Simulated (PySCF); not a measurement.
# NMR shielding calculation, with input and output: C5H18F2S3Si4

C5H18F2S3Si4, SMILES C[SiH2]S[Si@@](C)(F)S[Si@](C)(F)S[SiH](C)C, computed with GIAO HSE06/6-31G* NMR shielding, non-relativistic, gas phase (PySCF 2.14.0).

The geometry comes from this level: GFN2-xTB. Figures and captions count atoms from 1; the log counts them from 0 in places.

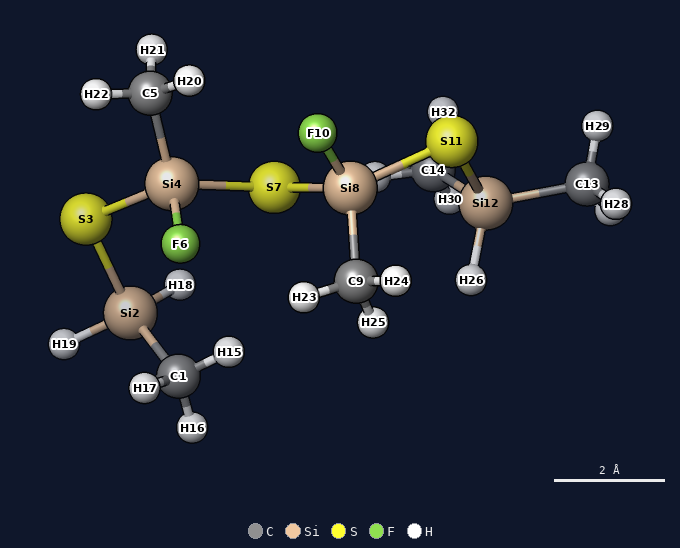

The structure (ball-and-stick view, seen at a tilt; atoms are numbered from 1 in the order of the input). Bond lengths as drawn: C–H 1.09 Å, C–Si 1.88 to 1.89 Å, F–Si 1.61 to 1.63 Å, H–Si 1.46 to 1.47 Å and S–Si 2.12 to 2.19 Å.

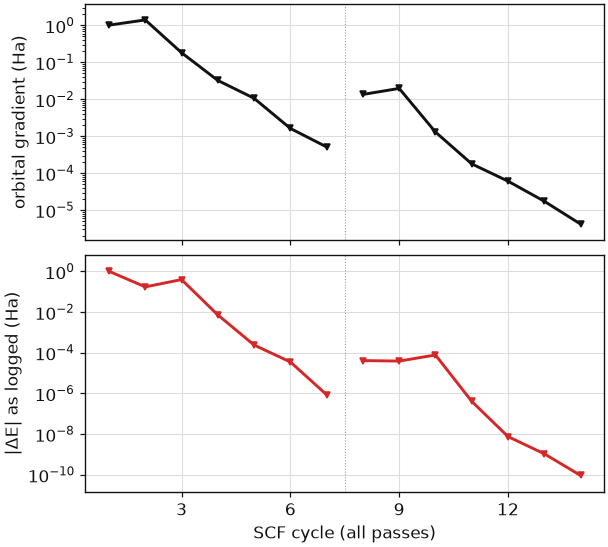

Convergence of the self-consistent field: orbital gradient and size of the energy change against the SCF cycle. The dotted line marks the change from a coarse to the final integration grid. The first 7 cycles use a coarse grid, the final grid takes over at cycle 8, and the field converges after 14 cycles in all.

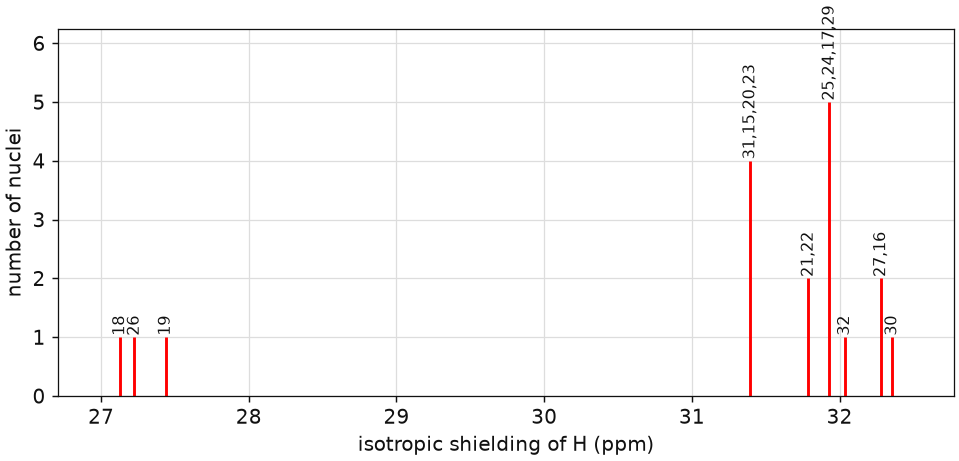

Isotropic shieldings of the hydrogen nuclei in this fixed geometry, labelled by atom number; shielding grows to the right, so chemical shift grows to the left. The least shielded is H18 (27.1 ppm), the most shielded H30 (32.4 ppm).

The input and output of the run follow.

### Input file
```
{"job": {"xc": "HSE06", "basis": "6-31G*", "kind": "nmr", "pop": false}, "charge": 0, "multiplicity": 1}
C      3.142241     1.942184    -0.655288
Si     2.677516     1.703766    -2.475235
S      2.851617    -0.390262    -3.038770
Si     1.901174    -1.452499    -1.460219
C      1.684225    -3.269934    -1.891170
F      2.861273    -1.350439    -0.152105
S      0.087724    -0.448901    -0.872169
Si    -0.225249    -1.279012     1.095504
C      0.914859    -0.477883     2.370493
F      0.179162    -2.839044     1.001152
S     -2.279318    -1.297065     1.619026
Si    -2.925070     0.779957     1.357173
C     -4.536417     0.877675     2.347347
C     -3.179354     1.133220    -0.485908
H      2.385185     1.514789    -0.002473
H      3.233611     2.996114    -0.411256
H      4.088640     1.460451    -0.421818
H      1.297808     2.096250    -2.742486
H      3.632534     2.305029    -3.396131
H      1.370731    -3.833844    -1.018146
H      0.937113    -3.403095    -2.667085
H      2.619142    -3.686854    -2.251890
H      1.956350    -0.662329     2.125071
H      0.724150    -0.890674     3.356542
H      0.765405     0.596428     2.423957
H     -1.870782     1.614408     1.944656
H     -4.985862     1.861729     2.262453
H     -4.366744     0.676453     3.400529
H     -5.257018     0.147505     1.989924
H     -3.513767     2.153259    -0.648311
H     -2.259257     0.988245    -1.045016
H     -3.926841     0.465979    -0.908293
```

The first line tells a small driver script what to run in PySCF; the rest is the geometry in Å.

Launch command:
```bash
OMP_NUM_THREADS=1 python <driver script> task.json out
```

### What the program printed
```
coarse grid: 30136 points
cycle   1  E = -2752.5624574062  dE =  1.009e+00  |g| = 1.012e+00  |ddm| = 5.071e+00
cycle   2  E = -2752.3903449664  dE =  1.721e-01  |g| = 1.400e+00  |ddm| = 2.302e+00
cycle   3  E = -2752.7847568491  dE = -3.944e-01  |g| = 1.819e-01  |ddm| = 1.427e+00
cycle   4  E = -2752.7919493082  dE = -7.192e-03  |g| = 3.228e-02  |ddm| = 2.191e-01
cycle   5  E = -2752.7921859845  dE = -2.367e-04  |g| = 1.062e-02  |ddm| = 4.667e-02
cycle   6  E = -2752.7922208033  dE = -3.482e-05  |g| = 1.624e-03  |ddm| = 1.879e-02
cycle   7  E = -2752.7922216535  dE = -8.502e-07  |g| = 5.122e-04  |ddm| = 3.436e-03
final grid: 258888 points
cycle   8  E = -2752.6422270436  dE = -4.070e-05  |g| = 1.351e-02  |ddm| = 3.797e-02
cycle   9  E = -2752.6421885885  dE =  3.846e-05  |g| = 1.963e-02  |ddm| = 2.909e-02
cycle  10  E = -2752.6422653255  dE = -7.674e-05  |g| = 1.298e-03  |ddm| = 1.762e-02
cycle  11  E = -2752.6422657271  dE = -4.016e-07  |g| = 1.785e-04  |ddm| = 1.399e-03
cycle  12  E = -2752.6422657345  dE = -7.421e-09  |g| = 6.080e-05  |ddm| = 2.926e-04
cycle  13  E = -2752.6422657356  dE = -1.057e-09  |g| = 1.739e-05  |ddm| = 1.016e-04
cycle  14  E = -2752.6422657357  dE = -9.095e-11  |g| = 4.191e-06  |ddm| = 2.905e-05
converged SCF energy = -2752.6422657357

GIAO shielding tensors (ppm)
atom      isotropic    diamagn.    paramagn.     s11        s22        s33       span
  0 C      195.409     254.659     -59.249    187.792    194.961    203.475     15.682
  1 Si     419.838     882.507    -462.669    376.407    435.479    447.627     71.221
  2 S      721.408    1060.227    -338.819    621.414    721.580    821.228    199.814
  3 Si     362.461     881.868    -519.407    332.780    356.348    398.255     65.476
  4 C      186.841     252.695     -65.855    177.337    179.167    204.017     26.681
  5 F      303.131     474.269    -171.138    271.007    305.460    332.926     61.919
  6 S      659.422    1068.228    -408.806    580.941    628.978    768.346    187.404
  7 Si     359.643     882.359    -522.715    338.520    360.739    379.671     41.150
  8 C      185.177     256.882     -71.706    173.270    179.655    202.605     29.334
  9 F      321.248     468.388    -147.140    295.194    318.214    350.335     55.141
 10 S      706.285    1062.482    -356.197    646.469    679.747    792.640    146.170
 11 Si     403.864     883.485    -479.621    354.827    417.842    438.922     84.095
 12 C      195.314     249.713     -54.399    187.572    194.609    203.762     16.190
 13 C      192.854     255.610     -62.756    185.858    191.698    201.006     15.149
 14 H       31.381      36.719      -5.337     25.135     30.114     38.896     13.761
 15 H       32.288      30.994       1.293     27.433     28.555     40.874     13.441
 16 H       31.924      31.127       0.797     27.984     30.302     37.487      9.503
 17 H       27.128      33.374      -6.246     23.552     25.941     31.890      8.338
 18 H       27.437      28.720      -1.284     22.818     25.150     34.342     11.523
 19 H       31.409      31.204       0.205     25.405     31.950     36.873     11.468
 20 H       31.780      30.773       1.007     27.999     29.666     37.676      9.677
 21 H       31.798      27.336       4.462     26.734     29.450     39.209     12.475
 22 H       31.439      33.743      -2.304     26.051     31.439     36.826     10.775
 23 H       31.920      31.226       0.694     27.276     29.296     39.187     11.911
 24 H       31.882      35.283      -3.401     29.355     30.221     36.071      6.716
 25 H       27.226      34.843      -7.617     23.354     27.567     30.757      7.403
 26 H       32.272      28.109       4.163     27.241     29.342     40.232     12.991
 27 H       31.982      28.911       3.070     26.659     30.300     38.986     12.326
 28 H       31.949      28.849       3.100     27.291     30.511     38.045     10.753
 29 H       32.356      31.994       0.362     27.596     29.228     40.244     12.648
 30 H       31.348      35.770      -4.422     23.876     30.215     39.954     16.078
 31 H       32.035      32.520      -0.485     28.972     29.154     37.979      9.007
```

### Summary

```json
{"quantity": "outcome", "value": "converged"}
{"quantity": "total energy", "value": "−2752.642266 hartree"}
{"quantity": "HOMO", "value": "−6.82 eV"}
{"quantity": "LUMO", "value": "−0.57 eV"}
{"quantity": "dipole moment", "value": "3.51 D"}
{"quantity": "isotropic shielding, C", "value": "185.2 to 195.4 ppm"}
{"quantity": "isotropic shielding, Si", "value": "359.6 to 419.8 ppm"}
{"quantity": "isotropic shielding, S", "value": "659.4 to 721.4 ppm"}
{"quantity": "isotropic shielding, F", "value": "303.1 to 321.2 ppm"}
{"quantity": "isotropic shielding, H", "value": "27.1 to 32.4 ppm"}
{"quantity": "hardware", "value": "1 CPU thread, shared host"}
{"quantity": "wall time", "value": "3.7 min"}
{"quantity": "peak memory", "value": "1.8 GiB"}
```

Hardware used: one thread of Intel Xeon Platinum 8488C. The machine was shared with other jobs.
